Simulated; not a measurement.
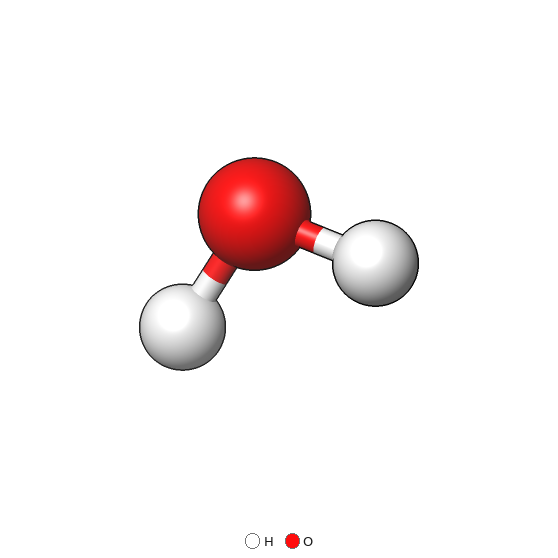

Rendered structure (ball-and-stick style). Every bond is drawn as one stick, whatever its order.

The computed structure is the end point of a PBE0-D4/def2-TZVP optimisation.

> Which formula does it have?

H2O, 3 atoms: 2 hydrogen and 1 oxygen.

> What is the point group of this geometry?

C2v.

> Count the bonded pairs by element.

2 O–H. Sticks follow a distance rule.

The parts below concern this one geometry. Atoms keep their numbers from picture to picture.

Vibrations

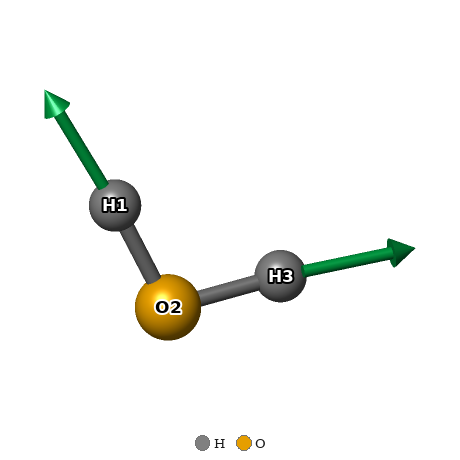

The arrows show one normal mode. Harmonic vibrations computed with RKS PBE0-D4/def2-TZVP at a stationary point of the same level.

> What kind of motion is it?

Mostly in-phase stretching of 2 O–H bonds.

> Estimate its harmonic wavenumber.

3851 cm⁻¹; it is mode 2 of 3 counted from the lowest.

Electronic properties

Properties computed with RKS PBE0-D4/def2-TZVPP.

> What is the LUMO energy (Kohn–Sham orbital)?

0.85 eV.

> What is the HOMO energy (Kohn–Sham orbital)?

−8.90 eV.

Charges

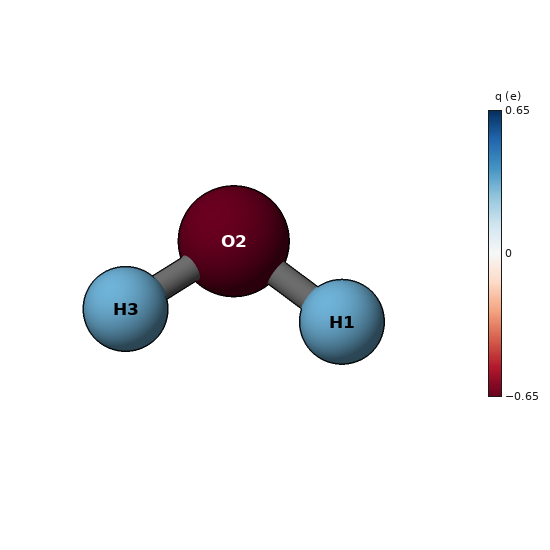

Atoms are coloured by their Mulliken charges. Properties computed with RKS PBE0-D4/def2-TZVP.

List the Mulliken charges.

```json
{"atom": "H1", "value (e)": "0.32"}
{"atom": "O2", "value (e)": "−0.65"}
{"atom": "H3", "value (e)": "0.32"}
```

Mulliken values depend strongly on the basis set and can even reverse the polarity of a bond.

Run time: the PBE0-D4/def2-TZVP relaxation behind this (3 atoms in its input) took 0.8 s of wall time on 4 threads of AMD EPYC 7R13. The command was `dft run in.yaml --threads 4 --pin off --events-out ev --progress --plain --max-ram 66560MiB --backend cpu`. The host was shared with other jobs. The program was a development build.
